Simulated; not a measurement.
# H5NSi: molecular dynamics

Aim: follow the molecule's vibrations and see whether its bonds hold. The start is relaxed first. Runs: 150 steps of 0.5 fs at constant energy, with velocities drawn for 1000 K; 150 steps of 0.25 fs at constant energy, with velocities drawn for 300 K. SMILES of the start: N[SiH3].

Method: RKS revPBE-D4/def2-SVP.

**1. The structure to begin with**

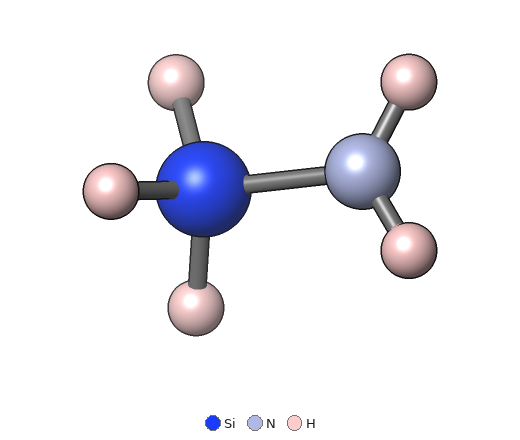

The starting structure, seen from a chosen angle (silicon blue, nitrogen light blue, hydrogen pink).

Structure file:

```xyz
7

Si    0.0000    0.0000    0.0000
N     0.0000    0.0000    1.8200
H    -0.8770   -0.2713    2.3500
H     0.8770    0.2713    2.3500
H     1.3768    0.0000   -0.4862
H    -0.6877    1.1914   -0.4862
H    -0.6877   -1.1914   -0.4862
```

**2. Preparing the start**

input.yaml

```yaml
crystal:
  periodic: [false, false, false]
  atoms:
    - { symbol: Si, position_ang: [0.0, 0.0, 0.0] }
    - { symbol: "N", position_ang: [0.0, 0.0, 1.82] }
    - { symbol: H, position_ang: [-0.877, -0.2713, 2.35] }
    - { symbol: H, position_ang: [0.877, 0.2713, 2.35] }
    - { symbol: H, position_ang: [1.3768, 0.0, -0.4862] }
    - { symbol: H, position_ang: [-0.6877, 1.1914, -0.4862] }
    - { symbol: H, position_ang: [-0.6877, -1.1914, -0.4862] }
basis:
  gaussian: { orbitals: def2-SVP }
hamiltonian:
  xc: revpbe
  dispersion: d4
relax:
  f_tol: 0.02
  max_steps: 40
```

Launch:

```
$ dft run input.yaml --threads 1 --pin off --max-ram 2048MiB --backend cpu --events-out ev --progress --plain --runs-dir out
```

What it wrote, shortened:

```text
Warning: RAYON_NUM_THREADS=1 ignored (pool sized by the plan → 1); use --threads N
[...]
Functional definition: revPBE
[...]
658 factors; their error is unknown
[...]
mean field -9443.25310099 eV, -347.0331505947 hartree, gradient 1.0e-5 eV, S^2 0.000000; 0 other end points of the search recorded, 0 dependent functions left out
[...]
reference -9443.25314134 eV, -347.0331520775 hartree; 13, 13 occupied and 44, 44 virtual orbitals, 658 factors
relax step   1: F+E_penalty+E_count = -9443.53637673 eV  Δ(F+E_penalty+E_count) = +0.000e0 eV  max|allowed force component| = 2.761e0 eV/Å  Δτ_max = 0.0000 Å  (23 SCF iters, accepted)
[...]
relax step   6: F+E_penalty+E_count = -9443.83782762 eV  Δ(F+E_penalty+E_count) = -2.917e-3 eV  max|allowed force component| = 3.669e-2 eV/Å  Δτ_max = 0.0506 Å  (25 SCF iters, accepted)
[...]
relax step   7: F+E_penalty+E_count = -9443.83803824 eV  Δ(F+E_penalty+E_count) = -2.106e-4 eV  max|allowed force component| = 1.165e-2 eV/Å  Δτ_max = 0.0324 Å  (25 SCF iters, accepted)
658 factors; their error is unknown
[...]
mean field -9443.55221147 eV, -347.0441427018 hartree, gradient 1.9e-5 eV, S^2 0.000000; 1 other end points of the search recorded, 0 dependent functions left out
[...]
reference -9443.55225096 eV, -347.0441441531 hartree; 13, 13 occupied and 44, 44 virtual orbitals, 658 factors
Total energy: -9443.83807773 eV, -347.0546480933 hartree
Atom 0 at     0.007297    -0.011101     0.060362 Å, force    -0.011647     0.007744    -0.001892 eV/Å
Atom 1 at     0.100973    -0.192715     1.802182 Å, force     0.010321    -0.007142     0.007253 eV/Å
Atom 2 at    -0.781202    -0.308908     2.310369 Å, force    -0.004203     0.000483    -0.009401 eV/Å
Atom 3 at     0.690424     0.473760     2.310382 Å, force     0.004992     0.001302     0.001387 eV/Å
Atom 4 at     1.411906    -0.037959    -0.478961 Å, force     0.001151    -0.003817     0.006028 eV/Å
Atom 5 at    -0.645295     1.251502    -0.467793 Å, force    -0.003678     0.001536    -0.005374 eV/Å
Atom 6 at    -0.782702    -1.174579    -0.475141 Å, force     0.003064    -0.000105     0.002000 eV/Å
Dipole moment:    -0.079907     0.149926     0.249472 e Å
```

Wall time 14 s (1 thread of Arm Neoverse N1, shared host); peak memory 0.1 GiB.

Step by step:

```csv
step,energy from step 1 (eV),largest force component (eV/Å)
1,0.0000,2.7609
2,-0.2274,1.2776
3,-0.2806,0.3083
4,-0.2985,0.0846
5x,-0.2944,0.4597
6,-0.3015,0.0367
7,-0.3017,0.0116
```

Step 1 is the start. 1 step was tried and not accepted (5; marked x where the table lists them).

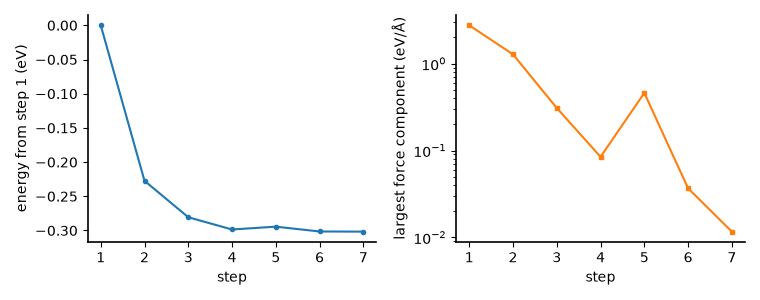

Energy and largest force along the relaxation.

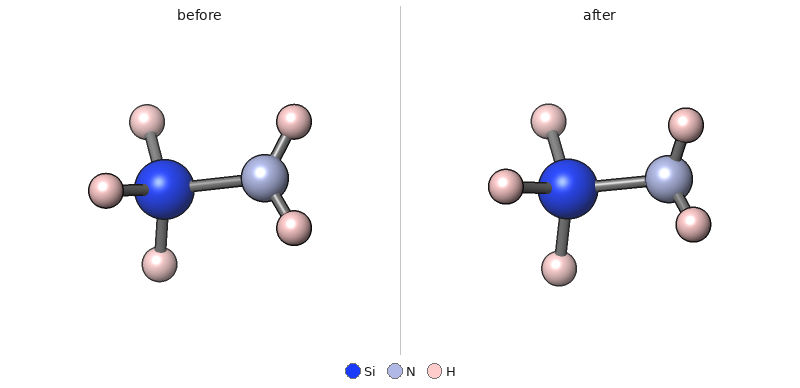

Before and after, at one scale.

After: Bond lengths: Si1–N2 1.754 Å, N2–H3 1.025 Å, N2–H4 1.025 Å, Si1–H5 1.505 Å, Si1–H6 1.516 Å, Si1–H7 1.505 Å. Angles: Si1–N2–H3 117.3°, Si1–N2–H4 117.1°, H3–N2–H4 108.8°, N2–Si1–H5 107.7°, N2–Si1–H6 117.1°, N2–Si1–H7 107.5°, H5–Si1–H6 107.0°, H5–Si1–H7 110.4°, H6–Si1–H7 107.1°.

**3. Run 1**

150 steps of 0.5 fs at constant energy, with velocities drawn for 1000 K, from the relaxed start.

input.yaml

```yaml
crystal:
  periodic: [false, false, false]
  atoms:
    - { symbol: Si, position_ang: [0.007297, -0.011101, 0.060362] }
    - { symbol: "N", position_ang: [0.100973, -0.192715, 1.802182] }
    - { symbol: H, position_ang: [-0.781202, -0.308908, 2.310369] }
    - { symbol: H, position_ang: [0.690424, 0.47376, 2.310382] }
    - { symbol: H, position_ang: [1.411906, -0.037959, -0.478961] }
    - { symbol: H, position_ang: [-0.645295, 1.251502, -0.467793] }
    - { symbol: H, position_ang: [-0.782702, -1.174579, -0.475141] }
basis:
  gaussian: { orbitals: def2-SVP }
hamiltonian:
  xc: revpbe
  dispersion: d4
md:
  timestep: 0.5
  n_steps: 150
  ensemble: nve
  temperature: 1000.0
  initial_velocities: maxwell_boltzmann
  seed: 91350
```

Launch:

```
$ dft run input.yaml --threads 1 --pin off --max-ram 2048MiB --backend cpu --events-out ev --progress --plain --runs-dir out
```

What it wrote, shortened:

```text
Warning: RAYON_NUM_THREADS=1 ignored (pool sized by the plan → 1); use --threads N
[...]
Functional definition: revPBE
[...]
658 factors; their error is unknown
[...]
mean field -9443.55221034 eV, -347.0441426606 hartree, gradient 6.9e-5 eV, S^2 0.000000; 0 other end points of the search recorded, 0 dependent functions left out
[...]
reference -9443.55224977 eV, -347.0441441096 hartree; 13, 13 occupied and 44, 44 virtual orbitals, 658 factors
md step     0: t =     0.00 fs  T =  1000.0 K  F+E_penalty+E_count = -9443.83803712 eV  E_kin = 0.646300 eV  conserved = -9443.19173712 eV  (23 SCF iters)
[...]
md step    19: t =     9.50 fs  T =   406.2 K  F+E_penalty+E_count = -9443.45295550 eV  E_kin = 0.262518 eV  conserved = -9443.19043723 eV  (26 SCF iters, 3 dispersion substeps)
[...]
md step    38: t =    19.00 fs  T =   562.5 K  F+E_penalty+E_count = -9443.55327494 eV  E_kin = 0.363548 eV  conserved = -9443.18972711 eV  (26 SCF iters, 3 dispersion substeps)
[...]
md step    57: t =    28.50 fs  T =   417.2 K  F+E_penalty+E_count = -9443.45909356 eV  E_kin = 0.269666 eV  conserved = -9443.18942779 eV  (26 SCF iters, 3 dispersion substeps)
[...]
md step    74: t =    37.00 fs  T =   347.1 K  F+E_penalty+E_count = -9443.41215426 eV  E_kin = 0.224350 eV  conserved = -9443.18780419 eV  (25 SCF iters, 3 dispersion substeps)
md step    75: t =    37.50 fs  T =   416.3 K  F+E_penalty+E_count = -9443.45784132 eV  E_kin = 0.269071 eV  conserved = -9443.18877038 eV  (26 SCF iters, 3 dispersion substeps)
```

**4. The output, continued: dynamics from the start**

Output, continued, shortened:

```text
md step    76: t =    38.00 fs  T =   494.9 K  F+E_penalty+E_count = -9443.50973642 eV  E_kin = 0.319822 eV  conserved = -9443.18991446 eV  (26 SCF iters, 3 dispersion substeps)
[...]
md step    94: t =    47.00 fs  T =   620.0 K  F+E_penalty+E_count = -9443.58948735 eV  E_kin = 0.400717 eV  conserved = -9443.18877042 eV  (24 SCF iters, 3 dispersion substeps)
[...]
md step   112: t =    56.00 fs  T =   556.0 K  F+E_penalty+E_count = -9443.54721353 eV  E_kin = 0.359365 eV  conserved = -9443.18784808 eV  (26 SCF iters, 3 dispersion substeps)
[...]
md step   130: t =    65.00 fs  T =   461.8 K  F+E_penalty+E_count = -9443.48673091 eV  E_kin = 0.298467 eV  conserved = -9443.18826408 eV  (26 SCF iters, 3 dispersion substeps)
[...]
md step   150: t =    75.00 fs  T =   337.7 K  F+E_penalty+E_count = -9443.40559165 eV  E_kin = 0.218269 eV  conserved = -9443.18732241 eV  (25 SCF iters, 3 dispersion substeps)
Total energy: -9443.40563146 eV, -347.0387559861 hartree
Atom 0 at     0.002795    -0.018472     0.040958 Å, force     1.905203    -0.356126     0.859682 eV/Å
Atom 1 at     0.072673    -0.154178     1.845082 Å, force     0.045270    -0.089687    -3.540999 eV/Å
Atom 2 at    -0.502877    -0.593204     2.503072 Å, force    -1.703827    -1.218268     0.849017 eV/Å
Atom 3 at     0.680824     0.419410     2.354044 Å, force     1.583828     1.444917     0.764879 eV/Å
Atom 4 at     1.547399    -0.093516    -0.548989 Å, force    -1.542441     0.047588     0.690716 eV/Å
Atom 5 at    -0.530421     1.244794    -0.538427 Å, force    -0.196637     0.415691     0.088588 eV/Å
Atom 6 at    -0.783106    -1.103812    -0.626348 Å, force    -0.091395    -0.244114     0.288116 eV/Å
Dipole moment:    -0.087548     0.022966     0.302018 e Å
```

It took 4.1 min on 1 thread of Arm Neoverse N1, shared host; peak memory 0.094 GiB.

**5. What the atoms did**

The trajectory, every 6 steps (energies from step 0):

| time (fs) | T (K) | potential energy change (meV/atom) | total energy change (meV/atom) |
| --- | --- | --- | --- |
| 0.0 | 1000 | 0.0 | 0.00 |
| 3.0 | 457 | 50.8 | 0.66 |
| 6.0 | 524 | 44.1 | 0.19 |
| 9.0 | 420 | 53.8 | 0.21 |
| 12.0 | 163 | 77.9 | 0.65 |
| 15.0 | 624 | 34.8 | 0.09 |
| 18.0 | 513 | 45.4 | 0.42 |
| 21.0 | 577 | 39.5 | 0.44 |
| 24.0 | 715 | 26.5 | 0.20 |
| 27.0 | 288 | 66.4 | 0.70 |
| 30.0 | 528 | 43.9 | 0.30 |
| 33.0 | 482 | 48.2 | 0.36 |
| 36.0 | 312 | 64.0 | 0.54 |
| 39.0 | 579 | 39.0 | 0.14 |
| 42.0 | 361 | 59.6 | 0.58 |
| 45.0 | 601 | 37.1 | 0.26 |
| 48.0 | 677 | 29.9 | 0.13 |
| 51.0 | 314 | 64.0 | 0.69 |
| 54.0 | 735 | 24.5 | 0.08 |
| 57.0 | 535 | 43.3 | 0.37 |
| 60.0 | 306 | 64.7 | 0.60 |
| 63.0 | 617 | 35.5 | 0.13 |
| 66.0 | 394 | 56.5 | 0.55 |
| 69.0 | 426 | 53.4 | 0.38 |
| 72.0 | 451 | 51.0 | 0.30 |
| 75.0 | 338 | 61.8 | 0.63 |

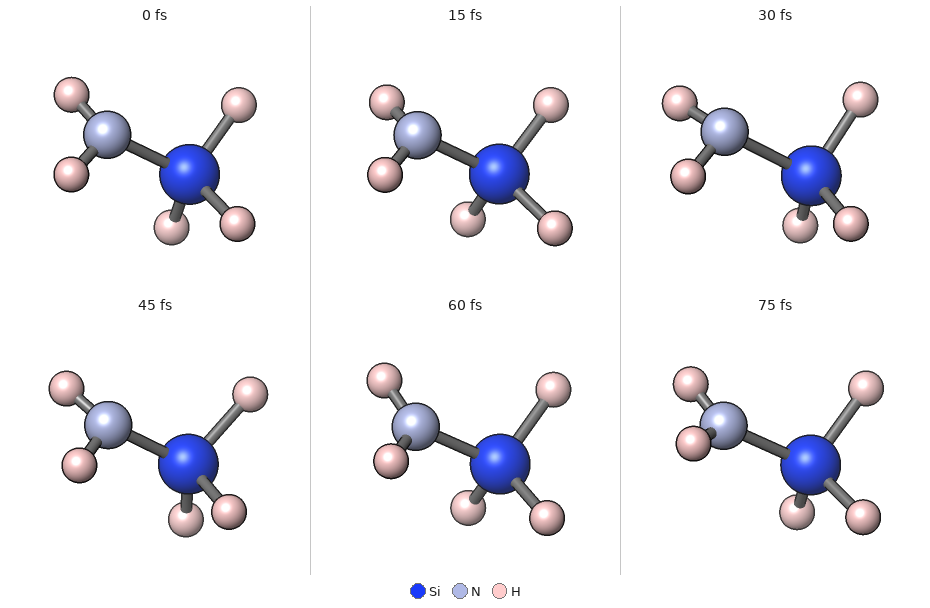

Six frames of the run, seen from a free direction. Sticks join atoms within a bonding distance in each frame.

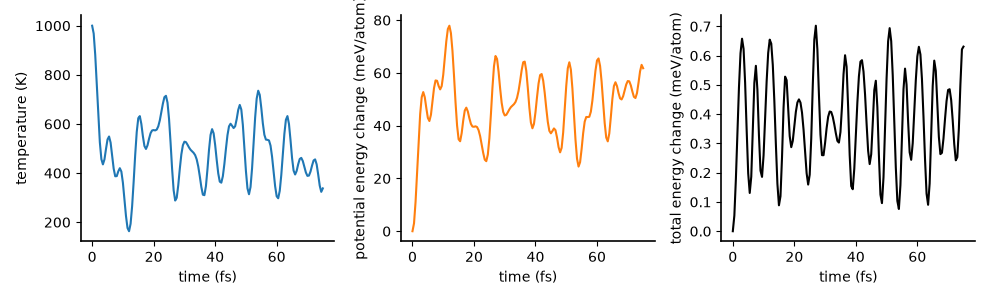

Time series of the run, each on its own scale.

(Continued in part 2 of 2.)
